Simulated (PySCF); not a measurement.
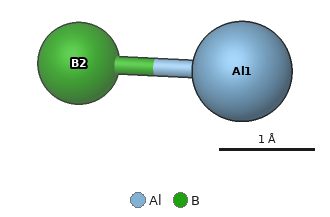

Figure 1. The structure (ball-and-stick view, seen at a tilt; atoms are numbered from 1 in the order of the input). Sticks mark near contacts. Bond lengths as drawn: Al–B 1.81 Å.

**AlB (charge −1): single-point calculation**

- system: AlB, charge −1, multiplicity 2
- method: UHF/jorge-dzp-dkh, ccsd(t) (PySCF 2.14.0)

The run did not end well.

**Input**
```python
from pyscf import gto, scf, cc

mol = gto.M(
    atom='Al 0 0 0; B 0 0 1.809',
    basis='jorge-dzp-dkh',
    charge=-1,
    spin=1,
    verbose=4,
)
mf = scf.UHF(mol)
mf = mf.sfx2c1e()
mf = mf.density_fit(auxbasis='def2-universal-jkfit')
mf.kernel()
mycc = cc.CCSD(mf)
mycc.kernel()
mycc.ccsd_t()
mf.dip_moment()
print('orbital energies (hartree):', [e[max(0, n-3):n+3].round(4) for e, n in zip(mf.mo_energy, mol.nelec)])
```

Run on 1 CPU thread, shared host.

Launch command:
```bash
OMP_NUM_THREADS=1 python input.py
```

**What the program printed**
```
PySCF version 2.14.0

[INPUT] verbose = 4
[INPUT] num. atoms = 2
[INPUT] num. electrons = 19
[INPUT] charge = -1
[INPUT] spin (= nelec alpha-beta = 2S) = 1
[INPUT] symmetry False subgroup None
[INPUT] Mole.unit = angstrom
[INPUT] Symbol           X                Y                Z      unit          X                Y                Z       unit  Magmom
[INPUT]  1 Al     0.000000000000   0.000000000000   0.000000000000 AA    0.000000000000   0.000000000000   0.000000000000 Bohr   0.0
[INPUT]  2 B      0.000000000000   0.000000000000   1.809000000000 AA    0.000000000000   0.000000000000   3.418514559338 Bohr   0.0

nuclear repulsion = 19.0141065283582
number of shells = 19
number of NR pGTOs = 73
number of NR cGTOs = 39
basis = jorge-dzp-dkh
ecp = {}

******** <class 'pyscf.df.df_jk.DFsfX2C1eUHF'> ********
method = DFsfX2C1eUHF
initial guess = minao
damping factor = 0
level_shift factor = 0
DIIS = <class 'pyscf.scf.diis.CDIIS'>
diis_start_cycle = 1
diis_space = 8
diis_damp = 0
SCF conv_tol = 1e-09
SCF conv_tol_grad = None
SCF max_cycles = 50
direct_scf = False
number electrons alpha = 10  beta = 9

******** <class 'pyscf.x2c.sfx2c1e.SpinFreeX2CHelper'> ********
approx = 1e
xuncontract = 1
Set gradient conv threshold to 3.16228e-05
******** <class 'pyscf.df.df.DF'> ********
auxbasis = def2-universal-jkfit
init E= -266.984887636092
  alpha nocc = 10  HOMO = -0.0803780916449069  LUMO = -0.0275552973464591

WARN: beta  nocc = 9  HOMO -0.0803780916504305 >= LUMO -0.0803780916449069

WARN: HOMO -0.0803780916449069 >= LUMO -0.0803780916449069

cycle= 1 E= -266.820079786487  delta_E= 0.165  |g|= 0.0911  |ddm|= 0.977
  alpha nocc = 10  HOMO = -0.0189868843855272  LUMO = 0.230815850359209
  beta  nocc = 9  HOMO = -0.00543234106967816  LUMO = 0.221685552644297
  HOMO = -0.00543234106968  LUMO = 0.221685552644  gap/eV = 6.18019
cycle= 2 E= -266.832284826401  delta_E= -0.0122  |g|= 0.0431  |ddm|= 0.357
  alpha nocc = 10  HOMO = -0.043788831287252  LUMO = 0.219915552276589
  beta  nocc = 9  HOMO = -0.0302927553301657  LUMO = 0.200450345388053
  HOMO = -0.0302927553302  LUMO = 0.200450345388  gap/eV = 6.27884
cycle= 3 E= -266.835363392527  delta_E= -0.00308  |g|= 0.0272  |ddm|= 0.106
  alpha nocc = 10  HOMO = -0.0434215684355608  LUMO = 0.219751765633117
  beta  nocc = 9  HOMO = -0.0296758748944868  LUMO = 0.204579688958204
  HOMO = -0.0296758748945  LUMO = 0.204579688958  gap/eV = 6.37442
cycle= 4 E= -266.837261331511  delta_E= -0.0019  |g|= 0.0135  |ddm|= 0.0866
  alpha nocc = 10  HOMO = -0.0430927182609547  LUMO = 0.222067329549858
  beta  nocc = 9  HOMO = -0.0280667693802386  LUMO = 0.207724125229188
  HOMO = -0.0280667693802  LUMO = 0.207724125229  gap/eV = 6.41620
cycle= 5 E= -266.838266685591  delta_E= -0.00101  |g|= 0.0104  |ddm|= 0.0567
  alpha nocc = 10  HOMO = -0.0441362035790484  LUMO = 0.221756786207594
  beta  nocc = 9  HOMO = -0.0268942484894268  LUMO = 0.211973116482449
  HOMO = -0.0268942484894  LUMO = 0.211973116482  gap/eV = 6.49991
cycle= 6 E= -266.839226811614  delta_E= -0.00096  |g|= 0.00972  |ddm|= 0.0586
  alpha nocc = 10  HOMO = -0.0444936479602448  LUMO = 0.221557640137137
  beta  nocc = 9  HOMO = -0.0262657414885723  LUMO = 0.213214034542121
  HOMO = -0.0262657414886  LUMO = 0.213214034542  gap/eV = 6.51658
cycle= 7 E= -266.839563571346  delta_E= -0.000337  |g|= 0.0102  |ddm|= 0.0198
  alpha nocc = 10  HOMO = -0.0431206718891079  LUMO = 0.222089304543421
  beta  nocc = 9  HOMO = -0.0289082387132069  LUMO = 0.211355196941785
  HOMO = -0.0289082387132  LUMO = 0.211355196942  gap/eV = 6.53790
cycle= 8 E= -266.838572923288  delta_E= 0.000991  |g|= 0.00726  |ddm|= 0.0737
  alpha nocc = 10  HOMO = -0.0409007753019868  LUMO = 0.222415968601216
  beta  nocc = 9  HOMO = -0.0325693781584064  LUMO = 0.208196171465679
  HOMO = -0.0325693781584  LUMO = 0.208196171466  gap/eV = 6.55156
cycle= 9 E= -266.837925835311  delta_E= 0.000647  |g|= 0.00363  |ddm|= 0.105
  alpha nocc = 10  HOMO = -0.0399404273770682  LUMO = 0.222175443011611
  beta  nocc = 9  HOMO = -0.0322592446369185  LUMO = 0.206490395006008
  HOMO = -0.0322592446369  LUMO = 0.206490395006  gap/eV = 6.49671
cycle= 10 E= -266.837908934235  delta_E= 1.69e-05  |g|= 0.00225  |ddm|= 0.0335
  alpha nocc = 10  HOMO = -0.0393270618393605  LUMO = 0.221957945732752
  beta  nocc = 9  HOMO = -0.0314242231153941  LUMO = 0.205494441605845
  HOMO = -0.0314242231154  LUMO = 0.205494441606  gap/eV = 6.44689
cycle= 11 E= -266.837950633306  delta_E= -4.17e-05  |g|= 0.00156  |ddm|= 0.0166
  alpha nocc = 10  HOMO = -0.0395218534387433  LUMO = 0.221754386892429
  beta  nocc = 9  HOMO = -0.0309531113561547  LUMO = 0.20591816357321
  HOMO = -0.0309531113562  LUMO = 0.205918163573  gap/eV = 6.44560
cycle= 12 E= -266.837971069656  delta_E= -2.04e-05  |g|= 0.00121  |ddm|= 0.0105
  alpha nocc = 10  HOMO = -0.0396362263150086  LUMO = 0.221681129361655
  beta  nocc = 9  HOMO = -0.03035722190954  LUMO = 0.205977674082973
  HOMO = -0.0303572219095  LUMO = 0.205977674083  gap/eV = 6.43100
cycle= 13 E= -266.837988718791  delta_E= -1.76e-05  |g|= 0.00112  |ddm|= 0.0101
  alpha nocc = 10  HOMO = -0.039747178939487  LUMO = 0.221643221258078
  beta  nocc = 9  HOMO = -0.030175908416922  LUMO = 0.205857724462864
  HOMO = -0.0301759084169  LUMO = 0.205857724463  gap/eV = 6.42280
cycle= 14 E= -266.837993318596  delta_E= -4.6e-06  |g|= 0.00112  |ddm|= 0.00256
  alpha nocc = 10  HOMO = -0.039661021821337  LUMO = 0.221648558996612
  beta  nocc = 9  HOMO = -0.0302774662282417  LUMO = 0.20585009366228
  HOMO = -0.0302774662282  LUMO = 0.205850093662  gap/eV = 6.42536
cycle= 15 E= -266.837990345662  delta_E= 2.97e-06  |g|= 0.00111  |ddm|= 0.0016
  alpha nocc = 10  HOMO = -0.038561836527363  LUMO = 0.221755733494632
  beta  nocc = 9  HOMO = -0.0318560426056678  LUMO = 0.2059645535383
  HOMO = -0.0318560426057  LUMO = 0.205964553538  gap/eV = 6.47143
cycle= 16 E= -266.83795010788  delta_E= 4.02e-05  |g|= 0.00105  |ddm|= 0.0222
  alpha nocc = 10  HOMO = -0.0352452771571932  LUMO = 0.222230541824474
  beta  nocc = 9  HOMO = -0.0380750410359193  LUMO = 0.206552244161611
  HOMO = -0.0352452771572  LUMO = 0.206552244162  gap/eV = 6.57965
cycle= 17 E= -266.837824115703  delta_E= 0.000126  |g|= 0.00111  |ddm|= 0.0755
  alpha nocc = 10  HOMO = -0.0367754841102267  LUMO = 0.222069049392654
  beta  nocc = 9  HOMO = -0.0358249243835222  LUMO = 0.206536895454186
  HOMO = -0.0358249243835  LUMO = 0.206536895454  gap/eV = 6.59500
cycle= 18 E= -266.837873256114  delta_E= -4.91e-05  |g|= 0.00112  |ddm|= 0.0304
  alpha nocc = 10  HOMO = -0.0466478391385877  LUMO = 0.221241176353981
  beta  nocc = 9  HOMO = -0.0280671609955334  LUMO = 0.206506904133363
  HOMO = -0.0280671609955  LUMO = 0.206506904133  gap/eV = 6.38309
cycle= 19 E= -266.83813979766  delta_E= -0.000267  |g|= 0.00209  |ddm|= 0.143
  alpha nocc = 10  HOMO = -0.0340256955368648  LUMO = 0.222819372553421
  beta  nocc = 9  HOMO = -0.0485635444500918  LUMO = 0.20754708100568
  HOMO = -0.0340256955369  LUMO = 0.207547081006  gap/eV = 6.57353
cycle= 20 E= -266.837650029122  delta_E= 0.00049  |g|= 0.00276  |ddm|= 0.259
  alpha nocc = 10  HOMO = -0.0417442517873344  LUMO = 0.221673515320324
  beta  nocc = 9  HOMO = -0.032032803643105  LUMO = 0.206644009148227
  HOMO = -0.0320328036431  LUMO = 0.206644009148  gap/eV = 6.49473
cycle= 21 E= -266.837991406319  delta_E= -0.000341  |g|= 0.00166  |ddm|= 0.187
  alpha nocc = 10  HOMO = -0.0398552080880313  LUMO = 0.221923338349985
  beta  nocc = 9  HOMO = -0.0346246870624645  LUMO = 0.206842183795075
  HOMO = -0.0346246870625  LUMO = 0.206842183795  gap/eV = 6.57065
cycle= 22 E= -266.837928675447  delta_E= 6.27e-05  |g|= 0.00168  |ddm|= 0.0345
  alpha nocc = 10  HOMO = -0.0377276008433058  LUMO = 0.222208737453953
  beta  nocc = 9  HOMO = -0.0387841404624882  LUMO = 0.207001642739453
  HOMO = -0.0377276008433  LUMO = 0.207001642739  gap/eV = 6.65942
cycle= 23 E= -266.837845359012  delta_E= 8.33e-05  |g|= 0.00193  |ddm|= 0.0486
  alpha nocc = 10  HOMO = -0.0358875215939091  LUMO = 0.222438808600879
  beta  nocc = 9  HOMO = -0.0422428509970842  LUMO = 0.207050272342857
  HOMO = -0.0358875215939  LUMO = 0.207050272343  gap/eV = 6.61067
cycle= 24 E= -266.837777191042  delta_E= 6.82e-05  |g|= 0.00206  |ddm|= 0.0409
  alpha nocc = 10  HOMO = -0.0405454768802217  LUMO = 0.221966188896063
  beta  nocc = 9  HOMO = -0.0353335653866552  LUMO = 0.207017015768914
  HOMO = -0.0353335653867  LUMO = 0.207017015769  gap/eV = 6.59470
cycle= 25 E= -266.837922558784  delta_E= -0.000145  |g|= 0.00213  |ddm|= 0.0887
  alpha nocc = 10  HOMO = -0.038811387920409  LUMO = 0.222169429221569
  beta  nocc = 9  HOMO = -0.0378028038094287  LUMO = 0.207163131966814
  HOMO = -0.0378028038094  LUMO = 0.207163131967  gap/eV = 6.66586
cycle= 26 E= -266.837868621036  delta_E= 5.39e-05  |g|= 0.00217  |ddm|= 0.0326
  alpha nocc = 10  HOMO = -0.0414632119986182  LUMO = 0.221809490449026
  beta  nocc = 9  HOMO = -0.0328125345308194  LUMO = 0.206700478025706
  HOMO = -0.0328125345308  LUMO = 0.206700478026  gap/eV = 6.51748
cycle= 27 E= -266.837972351689  delta_E= -0.000104  |g|= 0.00178  |ddm|= 0.0577
  alpha nocc = 10  HOMO = -0.0397122697116077  LUMO = 0.221962276696183
  beta  nocc = 9  HOMO = -0.0348004205008802  LUMO = 0.206724337870364
  HOMO = -0.0348004205009  LUMO = 0.20672433787  gap/eV = 6.57222
cycle= 28 E= -266.837919313681  delta_E= 5.3e-05  |g|= 0.0016  |ddm|= 0.0306
  alpha nocc = 10  HOMO = -0.0346169311385845  LUMO = 0.222761601929507
  beta  nocc = 9  HOMO = -0.0467105570856892  LUMO = 0.207567375691808
  HOMO = -0.0346169311386  LUMO = 0.207567375692  gap/eV = 6.59017
cycle= 29 E= -266.83768483824  delta_E= 0.000234  |g|= 0.00275  |ddm|= 0.131
  alpha nocc = 10  HOMO = -0.0406429181316124  LUMO = 0.221914369223437
  beta  nocc = 9  HOMO = -0.0343607367619754  LUMO = 0.206901516233821
  HOMO = -0.034360736762  LUMO = 0.206901516234  gap/eV = 6.56508
cycle= 30 E= -266.837937001767  delta_E= -0.000252  |g|= 0.0019  |ddm|= 0.142
  alpha nocc = 10  HOMO = -0.0390449023846583  LUMO = 0.222087008873065
  beta  nocc = 9  HOMO = -0.0361324983628963  LUMO = 0.20694093616077
  HOMO = -0.0361324983629  LUMO = 0.206940936161  gap/eV = 6.61437
cycle= 31 E= -266.837891353223  delta_E= 4.56e-05  |g|= 0.00188  |ddm|= 0.027
  alpha nocc = 10  HOMO = -0.0380282489581695  LUMO = 0.222169799545858
  beta  nocc = 9  HOMO = -0.0373900169732702  LUMO = 0.206818830012203
  HOMO = -0.0373900169733  LUMO = 0.206818830012  gap/eV = 6.64526
cycle= 32 E= -266.837863014998  delta_E= 2.83e-05  |g|= 0.00178  |ddm|= 0.0177
  alpha nocc = 10  HOMO = -0.0386063615277539  LUMO = 0.222132827669944
  beta  nocc = 9  HOMO = -0.037159931835961  LUMO = 0.207034294497405
  HOMO = -0.037159931836  LUMO = 0.207034294497  gap/eV = 6.64486
cycle= 33 E= -266.83787240312  delta_E= -9.39e-06  |g|= 0.00193  |ddm|= 0.00702
  alpha nocc = 10  HOMO = -0.0440010379336805  LUMO = 0.221581212927084
  beta  nocc = 9  HOMO = -0.0312480861326847  LUMO = 0.206789461219006
  HOMO = -0.0312480861327  LUMO = 0.206789461219  gap/eV = 6.47733
cycle= 34 E= -266.838031386848  delta_E= -0.000159  |g|= 0.00222  |ddm|= 0.0921
  alpha nocc = 10  HOMO = -0.0400014525282699  LUMO = 0.221991559103081
  beta  nocc = 9  HOMO = -0.0353397102236803  LUMO = 0.206981791952209
  HOMO = -0.0353397102237  LUMO = 0.206981791952  gap/eV = 6.59390
cycle= 35 E= -266.837915206725  delta_E= 0.000116  |g|= 0.00194  |ddm|= 0.0666
  alpha nocc = 10  HOMO = -0.0398127614555348  LUMO = 0.221998851513602
  beta  nocc = 9  HOMO = -0.035080953840857  LUMO = 0.206895690071929
  HOMO = -0.0350809538409  LUMO = 0.206895690072  gap/eV = 6.58452
cycle= 36 E= -266.837917368174  delta_E= -2.16e-06  |g|= 0.00182  |ddm|= 0.00139
  alpha nocc = 10  HOMO = -0.0405372810130488  LUMO = 0.221993452591307
  beta  nocc = 9  HOMO = -0.0350823518785691  LUMO = 0.206985391202149
  HOMO = -0.0350823518786  LUMO = 0.206985391202  gap/eV = 6.58700
cycle= 37 E= -266.837924377575  delta_E= -7.01e-06  |g|= 0.00201  |ddm|= 0.00682
  alpha nocc = 10  HOMO = -0.0324749668516798  LUMO = 0.223437957956883
  beta  nocc = 9  HOMO = -0.0609293900938314  LUMO = 0.207465789980981
  HOMO = -0.0324749668517  LUMO = 0.207465789981  gap/eV = 6.52912
cycle= 38 E= -266.837286207307  delta_E= 0.000638  |g|= 0.00467  |ddm|= 0.26
  alpha nocc = 10  HOMO = -0.040539535168637  LUMO = 0.221936665919513
  beta  nocc = 9  HOMO = -0.034452966749303  LUMO = 0.206741573130296
  HOMO = -0.0344529667493  LUMO = 0.20674157313  gap/eV = 6.56324
cycle= 39 E= -266.837934075014  delta_E= -0.000648  |g|= 0.00174  |ddm|= 0.263
  alpha nocc = 10  HOMO = -0.036475802064079  LUMO = 0.222426624025963
  beta  nocc = 9  HOMO = -0.0409646925380232  LUMO = 0.207071264817509
  HOMO = -0.0364758020641  LUMO = 0.207071264818  gap/eV = 6.62725
cycle= 40 E= -266.837794626244  delta_E= 0.000139  |g|= 0.00192  |ddm|= 0.0841
  alpha nocc = 10  HOMO = -0.0387208907700616  LUMO = 0.222190394846607
  beta  nocc = 9  HOMO = -0.0373151295610488  LUMO = 0.207255178678526
  HOMO = -0.037315129561  LUMO = 0.207255178679  gap/eV = 6.65510
cycle= 41 E= -266.837869861562  delta_E= -7.52e-05  |g|= 0.00199  |ddm|= 0.0462
  alpha nocc = 10  HOMO = -0.0446388769588059  LUMO = 0.221555550425277
  beta  nocc = 9  HOMO = -0.0306408910996936  LUMO = 0.206777373740302
  HOMO = -0.0306408910997  LUMO = 0.20677737374  gap/eV = 6.46048
cycle= 42 E= -266.838051588588  delta_E= -0.000182  |g|= 0.00218  |ddm|= 0.101
  alpha nocc = 10  HOMO = -0.036903574722355  LUMO = 0.222428375900288
  beta  nocc = 9  HOMO = -0.0408683000694809  LUMO = 0.20711278413561
  HOMO = -0.0369035747224  LUMO = 0.207112784136  gap/eV = 6.64002
cycle= 43 E= -266.837800500725  delta_E= 0.000251  |g|= 0.00218  |ddm|= 0.14
  alpha nocc = 10  HOMO = -0.0357804307908371  LUMO = 0.222620936544777
  beta  nocc = 9  HOMO = -0.0439490727022553  LUMO = 0.207246364065873
  HOMO = -0.0357804307908  LUMO = 0.207246364066  gap/eV = 6.61310
cycle= 44 E= -266.837742611697  delta_E= 5.79e-05  |g|= 0.00248  |ddm|= 0.0321
  alpha nocc = 10  HOMO = -0.0364867708082839  LUMO = 0.222496647295995
  beta  nocc = 9  HOMO = -0.0420449638517136  LUMO = 0.207178859475264
  HOMO = -0.0364867708083  LUMO = 0.207178859475  gap/eV = 6.63048
cycle= 45 E= -266.837778763208  delta_E= -3.62e-05  |g|= 0.00233  |ddm|= 0.0207
  alpha nocc = 10  HOMO = -0.0362198112025787  LUMO = 0.222519723562487
  beta  nocc = 9  HOMO = -0.0425798501020235  LUMO = 0.207172561617323
  HOMO = -0.0362198112026  LUMO = 0.207172561617  gap/eV = 6.62304
cycle= 46 E= -266.83776890057  delta_E= 9.86e-06  |g|= 0.00235  |ddm|= 0.00608
  alpha nocc = 10  HOMO = -0.0374947975894972  LUMO = 0.222261482517325
  beta  nocc = 9  HOMO = -0.0389747583726325  LUMO = 0.206963617261175
  HOMO = -0.0374947975895  LUMO = 0.206963617261  gap/eV = 6.65205
cycle= 47 E= -266.837837140281  delta_E= -6.82e-05  |g|= 0.00199  |ddm|= 0.0391
  alpha nocc = 10  HOMO = -0.0360461280541562  LUMO = 0.222477145006218
  beta  nocc = 9  HOMO = -0.0425298109227119  LUMO = 0.207161014609299
  HOMO = -0.0360461280542  LUMO = 0.207161014609  gap/eV = 6.61800
cycle= 48 E= -266.837770722248  delta_E= 6.64e-05  |g|= 0.00226  |ddm|= 0.0393
  alpha nocc = 10  HOMO = -0.037992743254191  LUMO = 0.222253963732651
  beta  nocc = 9  HOMO = -0.0387281445508971  LUMO = 0.207047936655054
  HOMO = -0.0379927432542  LUMO = 0.207047936655  gap/eV = 6.66790
cycle= 49 E= -266.837845057203  delta_E= -7.43e-05  |g|= 0.00206  |ddm|= 0.0445
  alpha nocc = 10  HOMO = -0.0381041051910302  LUMO = 0.22220457497673
  beta  nocc = 9  HOMO = -0.038068561700289  LUMO = 0.20688504395732
  HOMO = -0.0380685617003  LUMO = 0.206885043957  gap/eV = 6.66553
cycle= 50 E= -266.837856442292  delta_E= -1.14e-05  |g|= 0.00192  |ddm|= 0.00659
SCF not converged.
SCF energy = -266.837856442292 after 50 cycles  <S^2> = 0.78125722  2S+1 = 2.0310167

******** <class 'pyscf.cc.dfuccsd.UCCSD'> ********
CC2 = 0
CCSD nocc = (np.int64(10), np.int64(9)), nmo = (39, 39)
max_cycle = 50
direct = 0
conv_tol = 1e-07
conv_tol_normt = 1e-06
diis_space = 6
diis_start_cycle = 0
diis_start_energy_diff = 1e+09
Init t2, MP2 energy = -0.221324124161082
Init E_corr(UCCSD) = -0.221331642087355
cycle = 1  E_corr(UCCSD) = -0.236258642975715  dE = -0.0149270009  norm(t1,t2) = 0.12747
cycle = 2  E_corr(UCCSD) = -0.246468302246241  dE = -0.0102096593  norm(t1,t2) = 0.0577117
cycle = 3  E_corr(UCCSD) = -0.248378272892325  dE = -0.00190997065  norm(t1,t2) = 0.0440709
cycle = 4  E_corr(UCCSD) = -0.254286707378597  dE = -0.00590843449  norm(t1,t2) = 0.0295616
cycle = 5  E_corr(UCCSD) = -0.254102932042017  dE = 0.000183775337  norm(t1,t2) = 0.0117804
cycle = 6  E_corr(UCCSD) = -0.254226074246942  dE = -0.000123142205  norm(t1,t2) = 0.0055673
cycle = 7  E_corr(UCCSD) = -0.254372726200266  dE = -0.000146651953  norm(t1,t2) = 0.0032178
cycle = 8  E_corr(UCCSD) = -0.254325792558302  dE = 4.6933642e-05  norm(t1,t2) = 0.00213248
cycle = 9  E_corr(UCCSD) = -0.254365022473697  dE = -3.92299154e-05  norm(t1,t2) = 0.00149239
cycle = 10  E_corr(UCCSD) = -0.254379235439822  dE = -1.42129661e-05  norm(t1,t2) = 0.00065422
cycle = 11  E_corr(UCCSD) = -0.254383185389024  dE = -3.9499492e-06  norm(t1,t2) = 0.00036806
cycle = 12  E_corr(UCCSD) = -0.254373367261588  dE = 9.81812744e-06  norm(t1,t2) = 0.000153467
cycle = 13  E_corr(UCCSD) = -0.254376063375928  dE = -2.69611434e-06  norm(t1,t2) = 8.67509e-05
cycle = 14  E_corr(UCCSD) = -0.254377315793015  dE = -1.25241709e-06  norm(t1,t2) = 4.16212e-05
cycle = 15  E_corr(UCCSD) = -0.254378639114499  dE = -1.32332148e-06  norm(t1,t2) = 2.56096e-05
cycle = 16  E_corr(UCCSD) = -0.254378598178654  dE = 4.09358448e-08  norm(t1,t2) = 1.97014e-05
cycle = 17  E_corr(UCCSD) = -0.254377876530669  dE = 7.21647985e-07  norm(t1,t2) = 1.65596e-05
cycle = 18  E_corr(UCCSD) = -0.254377768026402  dE = 1.08504267e-07  norm(t1,t2) = 1.61645e-05
cycle = 19  E_corr(UCCSD) = -0.254377871799482  dE = -1.0377308e-07  norm(t1,t2) = 1.62655e-05
cycle = 20  E_corr(UCCSD) = -0.25437777362744  dE = 9.81720422e-08  norm(t1,t2) = 1.60777e-05
cycle = 21  E_corr(UCCSD) = -0.254377696863411  dE = 7.67640289e-08  norm(t1,t2) = 1.59098e-05
cycle = 22  E_corr(UCCSD) = -0.254377527656864  dE = 1.69206547e-07  norm(t1,t2) = 1.54884e-05
cycle = 23  E_corr(UCCSD) = -0.254377610792387  dE = -8.31355236e-08  norm(t1,t2) = 1.33089e-05
cycle = 24  E_corr(UCCSD) = -0.254377749042469  dE = -1.38250082e-07  norm(t1,t2) = 9.66289e-06
cycle = 25  E_corr(UCCSD) = -0.254377616394874  dE = 1.32647594e-07  norm(t1,t2) = 5.49643e-06
cycle = 26  E_corr(UCCSD) = -0.254377549855854  dE = 6.65390201e-08  norm(t1,t2) = 2.98363e-06
cycle = 27  E_corr(UCCSD) = -0.254377430318549  dE = 1.19537305e-07  norm(t1,t2) = 2.10358e-06
cycle = 28  E_corr(UCCSD) = -0.254377397524759  dE = 3.27937908e-08  norm(t1,t2) = 1.6155e-06
cycle = 29  E_corr(UCCSD) = -0.254377390573845  dE = 6.95091357e-09  norm(t1,t2) = 1.06515e-06
cycle = 30  E_corr(UCCSD) = -0.254377393942826  dE = -3.36898121e-09  norm(t1,t2) = 4.94111e-07
```

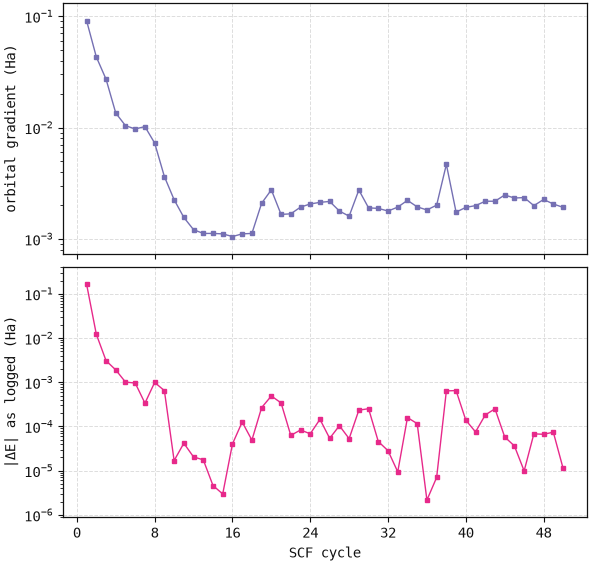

Figure 2. Convergence of the self-consistent field: orbital gradient and size of the energy change against the SCF cycle. The residual stalls near 2 × 10⁻³ and no longer falls.

```
UCCSD converged
E(UCCSD) = -267.0922338362346  E_corr = -0.2543773939428262
UCCSD(T) correction = -0.0150637009763536
Dipole moment(X, Y, Z, Debye): -0.00001,  0.00000, -3.55879
orbital energies (hartree): [array([-0.1096, -0.0849, -0.0381,  0.2084,  0.2579,  0.2808]), array([-0.3465, -0.0924, -0.0381,  0.2069,  0.2222,  0.2821])]
```

**Outcome**

| quantity | value |
| --- | --- |
| outcome | not converged |
| SCF energy | −266.837856 hartree |
| (T) correction | −0.015064 hartree |
| ⟨S²⟩ | 0.781 |
| wall time | 9.8 s |

**What went wrong**

The run did not converge. Its last values aren't those of a finished run. The SCF reached its limit of 50 cycles, and the later steps ran on the unconverged orbitals.

Hardware used: one thread of Intel Xeon Platinum 8488C. The machine was shared with other jobs.
